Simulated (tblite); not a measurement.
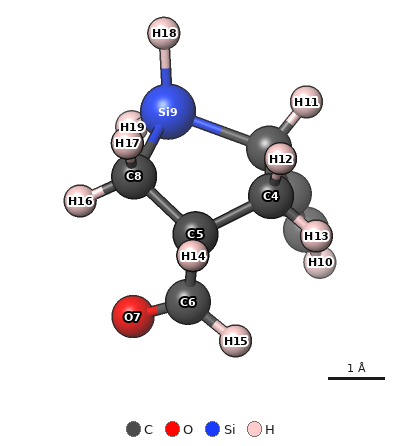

The starting structure (ball-and-stick view, seen at an oblique angle; atoms are numbered from 1 in the order of the input). Bond lengths as drawn: C–C 1.21 to 1.57 Å, C–H 1.07 to 1.11 Å, C–O 1.22 Å, C–Si 1.92 to 1.95 Å and H–Si 1.49 Å.

# Run report: C$_{7}$H$_{10}$OSi, geometry relaxation (part 1 of 3)

- system: C$_{7}$H$_{10}$OSi
- method: GFN2-xTB geometry optimisation, gas phase (tblite 0.8.0)

It belongs to a series of runs on one base structure; here: H on C replaced by ethynyl.

Output:
```
step      E/eV     max force
  0    -701.54564    1.643
  1    -701.58520    2.142
  2    -701.62952    0.480
  3    -701.65057    0.752
  4    -701.65182    1.957
  5    -701.67314    0.330
  6    -701.67719    0.183
  7    -701.68416    0.248
  8    -701.68735    0.245
  9    -701.69025    0.110
 10    -701.69159    0.105
 11    -701.69297    0.145
 12    -701.69442    0.137
 13    -701.69598    0.104
 14    -701.69734    0.086
 15    -701.69858    0.114
 16    -701.69977    0.114
 17    -701.70091    0.082
 18    -701.70194    0.075
 19    -701.70297    0.107
 20    -701.70409    0.123
 21    -701.70520    0.095
 22    -701.70614    0.081
 23    -701.70697    0.078
 24    -701.70798    0.099
 25    -701.70938    0.115
 26    -701.71102    0.111
 27    -701.71257    0.094
 28    -701.71400    0.090
 29    -701.71552    0.127
 30    -701.71722    0.132
 31    -701.71899    0.103
 32    -701.72068    0.093
 33    -701.72230    0.081
 34    -701.72387    0.098
 35    -701.72524    0.107
 36    -701.72631    0.071
 37    -701.72715    0.083
 38    -701.72795    0.087
 39    -701.72884    0.075
 40    -701.72972    0.171
 41    -701.73040    0.086
 42    -701.73095    0.058
 43    -701.73129    0.043
 44    -701.73147    0.037
 45    -701.73162    0.032
 46    -701.73173    0.023
 47    -701.73181    0.020
 48    -701.73188    0.026
 49    -701.73196    0.027
 50    -701.73207    0.030
 51    -701.73218    0.024
 52    -701.73229    0.024
 53    -701.73240    0.024
 54    -701.73253    0.037
 55    -701.73266    0.035
 56    -701.73277    0.030
 57    -701.73288    0.033
 58    -701.73301    0.028
 59    -701.73313    0.032
 60    -701.73323    0.021
 61    -701.73329    0.017
 62    -701.73334    0.019
 63    -701.73341    0.025
 64    -701.73348    0.024
 65    -701.73355    0.021
 66    -701.73361    0.024
 67    -701.73369    0.035
 68    -701.73379    0.033
 69    -701.73387    0.021
 70    -701.73391    0.016
 71    -701.73394    0.014
 72    -701.73398    0.022
 73    -701.73403    0.022
 74    -701.73408    0.014
 75    -701.73411    0.016
 76    -701.73414    0.018
 77    -701.73417    0.021
 78    -701.73422    0.027
 79    -701.73429    0.025
 80    -701.73435    0.017
 81    -701.73439    0.015
 82    -701.73443    0.016
 83    -701.73449    0.025
 84    -701.73458    0.029
 85    -701.73468    0.024
 86    -701.73475    0.020
 87    -701.73479    0.021
 88    -701.73484    0.020
 89    -701.73495    0.027
 90    -701.73519    0.040
 91    -701.73551    0.046
 92    -701.73579    0.034
 93    -701.73596    0.028
 94    -701.73606    0.025
 95    -701.73615    0.023
 96    -701.73626    0.050
 97    -701.73637    0.025
 98    -701.73643    0.016
 99    -701.73646    0.015
100    -701.73649    0.012
101    -701.73652    0.017
102    -701.73657    0.016
103    -701.73661    0.016
104    -701.73665    0.017
105    -701.73668    0.015
106    -701.73672    0.014
107    -701.73676    0.038
108    -701.73678    0.064
109    -701.73684    0.032
110    -701.73690    0.035
111    -701.73696    0.042
112    -701.73704    0.026
113    -701.73710    0.013
114    -701.73714    0.018
115    -701.73715    0.032
116    -701.73717    0.011
117    -701.73719    0.010
```

Trajectory as extended XYZ (Å, eV, eV/Å), 26 of the 118 frames kept, from step=0 to step=117:
```
19
Properties=species:S:1:pos:R:3:forces:R:3 step=0 energy=-701.54564
C     1.3233    1.0264    2.5475   -0.0760  -0.0440  -0.0980
C     1.2940    0.4134    1.5103    0.1440  -0.1430  -0.0340
C     1.2968   -0.3510    0.2583   -0.8350   0.5340   0.0550
C     0.8185    0.5446   -0.9422    0.0340  -0.5410   0.5640
C    -0.7229    0.4959   -1.0345    0.0630   0.1140  -0.0220
C    -1.3693    1.3979    0.0003   -1.1840  -0.7290   0.7100
O    -2.3159    1.0757    0.7003    1.3140   0.4340  -0.8860
C    -1.1703   -0.9724   -0.9496    0.0190  -0.3400   0.3930
Si    0.0308   -1.8312    0.2797   -0.2240   0.2800   0.2750
H     1.3173    1.5712    3.4703    0.0030  -0.4010  -0.7270
H     2.2861   -0.7449    0.0509    0.3090   0.2180   0.1060
H     1.2350    0.1273   -1.8629   -0.0360   0.0340   0.0510
H     1.1873    1.5657   -0.8292   -0.0650  -0.0080   0.0060
H    -1.0262    0.9138   -2.0114    0.0430   0.0570   0.1980
H    -0.9589    2.4315    0.0617    0.0370  -0.3150  -0.0980
H    -2.2176   -1.0923   -0.6193    0.4750   0.3150  -0.3290
H    -1.0528   -1.4598   -1.9248   -0.2300   0.2570   0.1010
H     0.6159   -3.0520   -0.3342   -0.0960   0.2600   0.2210
H    -0.5810   -2.0506    1.6214    0.3060   0.0200  -0.4870
19
Properties=species:S:1:pos:R:3:forces:R:3 step=5 energy=-701.67314
C     1.3149    1.0150    2.5255   -0.0420  -0.0720  -0.1340
C     1.2999    0.3983    1.4983   -0.0910   0.0370   0.0890
C     1.2722   -0.3418    0.2633   -0.0190  -0.0590  -0.1530
C     0.8134    0.5303   -0.9203   -0.0080   0.0090  -0.0450
C    -0.7170    0.4854   -1.0294    0.0130   0.0570  -0.0190
C    -1.3721    1.3731   -0.0046   -0.1780  -0.1480   0.2350
O    -2.3004    1.0724    0.6962    0.1520  -0.0570  -0.1000
C    -1.1558   -0.9787   -0.9350   -0.1160   0.0670  -0.1080
Si    0.0250   -1.8101    0.2912    0.0490   0.0200  -0.0540
H     1.3189    1.5478    3.4264    0.0170   0.0530   0.0610
H     2.2809   -0.7086    0.0699    0.1580   0.0480   0.0060
H     1.2292    0.1271   -1.8461    0.0190  -0.0790   0.0130
H     1.1766    1.5547   -0.8250   -0.0240   0.0690   0.0810
H    -1.0206    0.9197   -1.9945    0.0360   0.0010   0.0280
H    -0.9510    2.3976    0.0471    0.1110  -0.0480  -0.0930
H    -2.1975   -1.0614   -0.6413   -0.0920   0.1330   0.0400
H    -1.0733   -1.4391   -1.9170   -0.0020  -0.0260  -0.1040
H     0.6057   -3.0206   -0.3074    0.0370   0.0300   0.0740
H    -0.5588   -2.0520    1.5952   -0.0190  -0.0340   0.1840
19
Properties=species:S:1:pos:R:3:forces:R:3 step=9 energy=-701.69025
C     1.3049    1.0110    2.5154   -0.0220   0.0450   0.0650
C     1.2833    0.3905    1.4921   -0.0440   0.0000  -0.0280
C     1.2748   -0.3455    0.2517    0.0260   0.0100   0.0690
C     0.8133    0.5317   -0.9230    0.0330  -0.0210   0.0010
C    -0.7151    0.4844   -1.0297    0.0100  -0.0440  -0.0430
C    -1.3697    1.3555    0.0063    0.0740   0.0090  -0.0810
O    -2.2964    1.0523    0.7019    0.0340  -0.0280   0.0650
C    -1.1659   -0.9738   -0.9464   -0.0060  -0.0440   0.0170
Si    0.0184   -1.8024    0.2915   -0.0700  -0.0310   0.0160
H     1.3218    1.5465    3.4175   -0.0130  -0.0010  -0.0200
H     2.2991   -0.6880    0.0754   -0.0090   0.0040  -0.0270
H     1.2311    0.1165   -1.8419    0.0210   0.0500  -0.0500
H     1.1691    1.5593   -0.8115    0.0020  -0.0170  -0.0220
H    -1.0147    0.9266   -1.9892   -0.0110   0.0570  -0.0320
H    -0.9333    2.3764    0.0324   -0.0240  -0.0170   0.0900
H    -2.2086   -1.0294   -0.6424   -0.0200   0.0310  -0.0310
H    -1.0825   -1.4362   -1.9304   -0.0570   0.0000   0.0120
H     0.6119   -3.0108   -0.2882    0.0380  -0.0410   0.0160
H    -0.5513   -2.0553    1.6113    0.0360   0.0400  -0.0150
19
Properties=species:S:1:pos:R:3:forces:R:3 step=14 energy=-701.69734
C     1.2921    1.0144    2.5156   -0.0130  -0.0210  -0.0480
C     1.2653    0.3935    1.4914    0.0230   0.0130   0.0140
C     1.2731   -0.3491    0.2534   -0.0410   0.0420  -0.0490
C     0.8181    0.5257   -0.9278   -0.0240   0.0250  -0.0310
C    -0.7105    0.4791   -1.0425   -0.0150   0.0470   0.0240
C    -1.3569    1.3435    0.0049    0.0360   0.0120   0.0770
O    -2.2704    1.0321    0.7151    0.0030  -0.0790   0.0260
C    -1.1748   -0.9759   -0.9517    0.0060   0.0330  -0.0230
Si    0.0097   -1.8068    0.2896    0.0200   0.0370  -0.0140
H     1.3167    1.5517    3.4161   -0.0360   0.0050  -0.0120
H     2.3021   -0.6791    0.0744   -0.0530  -0.0260   0.0480
H     1.2412    0.1268   -1.8523    0.0260  -0.0180   0.0120
H     1.1669    1.5551   -0.8125    0.0120  -0.0010  -0.0010
H    -1.0120    0.9408   -1.9946    0.0200  -0.0480  -0.0100
H    -0.9279    2.3647    0.0518    0.0460   0.0160  -0.0070
H    -2.2207   -1.0067   -0.6515    0.0220  -0.0210   0.0170
H    -1.1056   -1.4402   -1.9349   -0.0140  -0.0350  -0.0080
H     0.6239   -3.0164   -0.2720   -0.0160  -0.0050   0.0060
H    -0.5402   -2.0440    1.6202   -0.0020   0.0250  -0.0230
19
Properties=species:S:1:pos:R:3:forces:R:3 step=19 energy=-701.70297
C     1.2760    1.0173    2.5096   -0.0110   0.0170  -0.0020
C     1.2539    0.3986    1.4848   -0.0240   0.0220  -0.0270
C     1.2622   -0.3414    0.2469    0.0150  -0.0500   0.0000
C     0.8201    0.5289   -0.9391    0.0220  -0.0010   0.0190
C    -0.7082    0.4827   -1.0508    0.0230  -0.0220  -0.0280
C    -1.3381    1.3324    0.0214   -0.0420  -0.0510  -0.0210
O    -2.2375    0.9944    0.7391    0.0950   0.0460   0.0160
C    -1.1792   -0.9719   -0.9614    0.0060  -0.0020  -0.0010
Si    0.0045   -1.8007    0.2815    0.0220  -0.0060  -0.0080
H     1.2981    1.5561    3.4084   -0.0310   0.0140   0.0180
H     2.2882   -0.6819    0.0864    0.0340  -0.0250  -0.0190
H     1.2556    0.1299   -1.8585   -0.0300  -0.0120   0.0150
H     1.1702    1.5563   -0.8166    0.0050   0.0340  -0.0290
H    -1.0072    0.9415   -2.0033   -0.0320   0.0160   0.0140
H    -0.9114    2.3563    0.0736   -0.0170  -0.0520   0.0310
H    -2.2225   -0.9952   -0.6518    0.0120  -0.0160   0.0340
H    -1.1289   -1.4502   -1.9396    0.0360   0.0390  -0.0120
H     0.6266   -3.0199   -0.2556   -0.0410   0.0400  -0.0080
H    -0.5321   -2.0238    1.6179   -0.0410   0.0090   0.0080
19
Properties=species:S:1:pos:R:3:forces:R:3 step=23 energy=-701.70697
C     1.2605    1.0238    2.5028   -0.0160   0.0130  -0.0050
C     1.2408    0.4084    1.4757    0.0230  -0.0140   0.0240
C     1.2607   -0.3401    0.2428    0.0200   0.0260   0.0010
C     0.8261    0.5327   -0.9448   -0.0320  -0.0350  -0.0190
C    -0.7041    0.4819   -1.0601   -0.0220   0.0100   0.0320
C    -1.3235    1.3173    0.0286    0.0440   0.0170   0.0400
O    -2.1989    0.9695    0.7693   -0.0110  -0.0460   0.0240
C    -1.1793   -0.9707   -0.9689    0.0200   0.0000   0.0060
Si    0.0005   -1.7948    0.2770    0.0070   0.0090   0.0420
H     1.2734    1.5615    3.4031   -0.0310   0.0110  -0.0080
H     2.2850   -0.6924    0.0914    0.0170   0.0350  -0.0160
H     1.2599    0.1269   -1.8606    0.0000   0.0070  -0.0260
H     1.1742    1.5643   -0.8272   -0.0170  -0.0730  -0.0220
H    -1.0115    0.9446   -2.0080    0.0000   0.0190   0.0250
H    -0.9000    2.3391    0.0949    0.0230   0.0250  -0.0350
H    -2.2179   -0.9930   -0.6420    0.0150  -0.0010  -0.0320
H    -1.1356   -1.4482   -1.9472    0.0130   0.0190  -0.0080
H     0.6178   -3.0162   -0.2488   -0.0070  -0.0220  -0.0350
H    -0.5380   -2.0053    1.6145   -0.0470   0.0010   0.0110
19
Properties=species:S:1:pos:R:3:forces:R:3 step=28 energy=-701.71400
C     1.2233    1.0435    2.4887   -0.0130  -0.0140  -0.0200
C     1.2305    0.4198    1.4662    0.0280   0.0120  -0.0160
C     1.2661   -0.3346    0.2367   -0.0310  -0.0500  -0.0170
C     0.8279    0.5221   -0.9621    0.0450   0.0190   0.0010
C    -0.7017    0.4813   -1.0619    0.0440  -0.0040   0.0200
C    -1.2862    1.2920    0.0627   -0.0190  -0.0090   0.0140
O    -2.1220    0.9116    0.8339    0.0620   0.0600   0.0060
C    -1.1714   -0.9698   -0.9781   -0.0350   0.0080   0.0000
Si   -0.0025   -1.7849    0.2845   -0.0100  -0.0350  -0.0530
H     1.2109    1.5786    3.3902   -0.0210   0.0230  -0.0040
H     2.2907   -0.6888    0.0907    0.0020   0.0500  -0.0020
H     1.2621    0.1182   -1.8786   -0.0380  -0.0660  -0.0080
H     1.1756    1.5514   -0.8574    0.0430   0.0590   0.0170
H    -1.0213    0.9620   -1.9974    0.0040   0.0010   0.0620
H    -0.8719    2.3188    0.1181   -0.0460   0.0130   0.0280
H    -2.2053   -0.9918   -0.6422   -0.0670  -0.0220  -0.0560
H    -1.1353   -1.4335   -1.9629    0.0380  -0.0430   0.0270
H     0.5946   -3.0142   -0.2520    0.0020   0.0040   0.0280
H    -0.5744   -1.9724    1.6134    0.0100  -0.0060  -0.0250
19
Properties=species:S:1:pos:R:3:forces:R:3 step=33 energy=-701.72230
C     1.1778    1.0608    2.4683   -0.0020   0.0030   0.0060
C     1.2258    0.4321    1.4495   -0.0730  -0.0190  -0.0170
C     1.2686   -0.3363    0.2264    0.0580   0.0460   0.0320
C     0.8387    0.5142   -0.9791   -0.0470  -0.0090   0.0220
C    -0.6915    0.4812   -1.0515   -0.0750   0.0170   0.0100
C    -1.2416    1.2696    0.1043   -0.0170   0.0410   0.0280
O    -2.0279    0.8662    0.9137   -0.0180  -0.0250   0.0440
C    -1.1738   -0.9671   -0.9868    0.0180  -0.0150   0.0040
Si   -0.0108   -1.7818    0.2795   -0.0040   0.0360   0.0230
H     1.1358    1.6039    3.3663    0.0060  -0.0120  -0.0660
H     2.3005   -0.6680    0.0878    0.0140  -0.0750  -0.0020
H     1.2494    0.0865   -1.8973   -0.0100   0.0080   0.0390
H     1.1948    1.5453   -0.8863    0.0290  -0.0690  -0.0260
H    -1.0300    0.9849   -1.9641   -0.0140   0.0380  -0.0450
H    -0.8586    2.3075    0.1497    0.0050   0.0470  -0.0090
H    -2.2159   -0.9963   -0.6722    0.0170   0.0200  -0.0430
H    -1.1177   -1.4334   -1.9697    0.0350   0.0180  -0.0050
H     0.5748   -3.0180   -0.2466    0.0300  -0.0270   0.0210
H    -0.6081   -1.9420    1.6007    0.0470  -0.0230  -0.0160
19
Properties=species:S:1:pos:R:3:forces:R:3 step=37 energy=-701.72715
C     1.1574    1.0666    2.4557    0.0020   0.0060  -0.0130
C     1.2128    0.4348    1.4399    0.0160  -0.0180   0.0110
C     1.2759   -0.3365    0.2230   -0.0600  -0.0550  -0.0170
C     0.8351    0.5081   -0.9814    0.0270  -0.0120  -0.0200
C    -0.6976    0.4876   -1.0429    0.0380   0.0190  -0.0130
C    -1.2286    1.2683    0.1286   -0.0140  -0.0010  -0.0100
O    -1.9860    0.8500    0.9581   -0.0050   0.0000   0.0210
C    -1.1726   -0.9643   -0.9901    0.0140   0.0300  -0.0090
Si   -0.0096   -1.7769    0.2780   -0.0160  -0.0360  -0.0070
H     1.1019    1.6175    3.3454   -0.0020   0.0300   0.0180
H     2.3083   -0.6725    0.0858   -0.0420  -0.0100   0.0150
H     1.2354    0.0684   -1.8963   -0.0170  -0.0250  -0.0430
H     1.2126    1.5309   -0.9052   -0.0110   0.0190   0.0010
H    -1.0374    1.0021   -1.9509   -0.0050   0.0060   0.0070
H    -0.8586    2.3130    0.1623   -0.0210   0.0000   0.0010
H    -2.2208   -0.9989   -0.6990    0.0210  -0.0080   0.0040
H    -1.0946   -1.4301   -1.9722    0.0280   0.0550  -0.0160
H     0.5708   -3.0226   -0.2387    0.0160   0.0210   0.0210
H    -0.6143   -1.9365    1.5924    0.0310  -0.0220   0.0460
19
Properties=species:S:1:pos:R:3:forces:R:3 step=42 energy=-701.73095
C     1.1493    1.0715    2.4462   -0.0030   0.0150   0.0000
C     1.2074    0.4274    1.4378   -0.0030   0.0150  -0.0070
C     1.2678   -0.3465    0.2206    0.0220   0.0470   0.0230
C     0.8358    0.5015   -0.9857   -0.0140   0.0140   0.0080
C    -0.6970    0.4976   -1.0362   -0.0180  -0.0240   0.0230
C    -1.2276    1.2723    0.1411    0.0270  -0.0080   0.0110
O    -1.9688    0.8478    0.9828    0.0230  -0.0160  -0.0510
C    -1.1668   -0.9555   -0.9935   -0.0090  -0.0310  -0.0030
Si   -0.0167   -1.7827    0.2785   -0.0190   0.0140   0.0170
H     1.0878    1.6320    3.3313    0.0100  -0.0120  -0.0300
H     2.2995   -0.6838    0.0885   -0.0140  -0.0250  -0.0020
H     1.2183    0.0503   -1.9044   -0.0010   0.0130   0.0150
H     1.2231    1.5212   -0.9153    0.0150  -0.0070  -0.0010
H    -1.0427    1.0161   -1.9405    0.0140   0.0010   0.0230
H    -0.8723    2.3221    0.1661   -0.0170   0.0100   0.0030
H    -2.2180   -1.0025   -0.7195   -0.0140   0.0020   0.0020
H    -1.0660   -1.4086   -1.9792   -0.0020   0.0150  -0.0270
H     0.5788   -3.0235   -0.2281   -0.0010  -0.0130  -0.0150
H    -0.6017   -1.9476    1.6020    0.0040  -0.0110   0.0110
19
Properties=species:S:1:pos:R:3:forces:R:3 step=47 energy=-701.73181
C     1.1430    1.0771    2.4412    0.0040   0.0070  -0.0060
C     1.2047    0.4313    1.4345    0.0080   0.0080   0.0030
C     1.2662   -0.3453    0.2207    0.0010  -0.0090  -0.0040
C     0.8365    0.5009   -0.9869    0.0040  -0.0050   0.0010
C    -0.6959    0.4971   -1.0338    0.0050   0.0110  -0.0020
C    -1.2195    1.2685    0.1468   -0.0140  -0.0100   0.0050
O    -1.9538    0.8350    0.9897    0.0000  -0.0040   0.0040
C    -1.1673   -0.9565   -0.9965    0.0010   0.0190  -0.0020
Si   -0.0205   -1.7819    0.2801    0.0000   0.0050  -0.0040
H     1.0803    1.6375    3.3250    0.0060   0.0150   0.0060
H     2.2949   -0.6907    0.0900    0.0060  -0.0060   0.0020
H     1.2160    0.0480   -1.9055    0.0100  -0.0010   0.0030
H     1.2278    1.5194   -0.9200   -0.0020  -0.0060   0.0060
H    -1.0422    1.0208   -1.9340    0.0020   0.0010  -0.0020
H    -0.8746    2.3224    0.1716   -0.0110  -0.0170   0.0010
H    -2.2194   -1.0023   -0.7239    0.0000  -0.0030  -0.0120
H    -1.0632   -1.4010   -1.9863   -0.0080  -0.0060   0.0090
H     0.5774   -3.0232   -0.2263   -0.0100   0.0050  -0.0080
H    -0.6001   -1.9480    1.6062   -0.0020  -0.0060  -0.0010
19
Properties=species:S:1:pos:R:3:forces:R:3 step=51 energy=-701.73218
C     1.1419    1.0838    2.4381    0.0100   0.0060   0.0020
C     1.2065    0.4359    1.4326    0.0060  -0.0200   0.0110
C     1.2666   -0.3467    0.2217    0.0030   0.0180   0.0100
C     0.8386    0.4994   -0.9863   -0.0070   0.0040  -0.0040
C    -0.6941    0.4983   -1.0332   -0.0130  -0.0120  -0.0070
C    -1.2192    1.2642    0.1499    0.0080  -0.0020  -0.0020
O    -1.9487    0.8247    0.9937   -0.0050  -0.0010   0.0080
C    -1.1681   -0.9539   -0.9981   -0.0010  -0.0180  -0.0030
Si   -0.0233   -1.7801    0.2802   -0.0060   0.0030   0.0020
H     1.0800    1.6447    3.3224    0.0060   0.0060  -0.0210
H     2.2945   -0.6959    0.0914   -0.0060   0.0050   0.0080
H     1.2188    0.0468   -1.9046    0.0020  -0.0040  -0.0020
H     1.2302    1.5176   -0.9193    0.0030  -0.0010   0.0080
H    -1.0408    1.0243   -1.9316    0.0060   0.0080  -0.0110
H    -0.8791    2.3191    0.1745   -0.0140   0.0020   0.0130
H    -2.2212   -1.0022   -0.7300    0.0010   0.0170   0.0090
H    -1.0650   -1.3994   -1.9873    0.0160  -0.0070  -0.0050
H     0.5726   -3.0208   -0.2285   -0.0030  -0.0050  -0.0110
H    -0.5997   -1.9506    1.6070   -0.0070   0.0000  -0.0030
19
Properties=species:S:1:pos:R:3:forces:R:3 step=56 energy=-701.73277
C     1.1478    1.0953    2.4328    0.0090  -0.0030   0.0000
C     1.2128    0.4354    1.4353   -0.0210  -0.0010  -0.0010
C     1.2659   -0.3481    0.2254   -0.0070  -0.0180   0.0010
C     0.8395    0.4977   -0.9839    0.0010   0.0000   0.0140
C    -0.6940    0.4988   -1.0331    0.0090   0.0120   0.0090
C    -1.2223    1.2591    0.1533   -0.0150  -0.0010   0.0080
O    -1.9471    0.8124    0.9981    0.0220  -0.0090  -0.0180
C    -1.1687   -0.9535   -1.0014    0.0080   0.0170  -0.0020
Si   -0.0278   -1.7788    0.2812   -0.0040  -0.0120  -0.0070
H     1.0866    1.6615    3.3132    0.0100   0.0140  -0.0010
H     2.2916   -0.7031    0.0958    0.0020   0.0060  -0.0070
H     1.2209    0.0432   -1.9014   -0.0100   0.0090   0.0110
H     1.2347    1.5145   -0.9149   -0.0090   0.0040  -0.0040
H    -1.0365    1.0309   -1.9302    0.0010  -0.0150   0.0050
H    -0.8951    2.3177    0.1807    0.0060  -0.0020  -0.0030
H    -2.2234   -0.9981   -0.7382    0.0100  -0.0040  -0.0030
H    -1.0577   -1.3988   -1.9900   -0.0020  -0.0030   0.0040
H     0.5640   -3.0178   -0.2379    0.0030  -0.0040  -0.0020
H    -0.6009   -1.9591    1.6078   -0.0110   0.0080  -0.0040
```

Timing: the GFN2-xTB geometry optimisation behind this (19 atoms in its input) took 0.73 s of wall time on one thread of Arm Neoverse V2, with a peak memory of 0.18 GiB. The host was shared with other jobs.
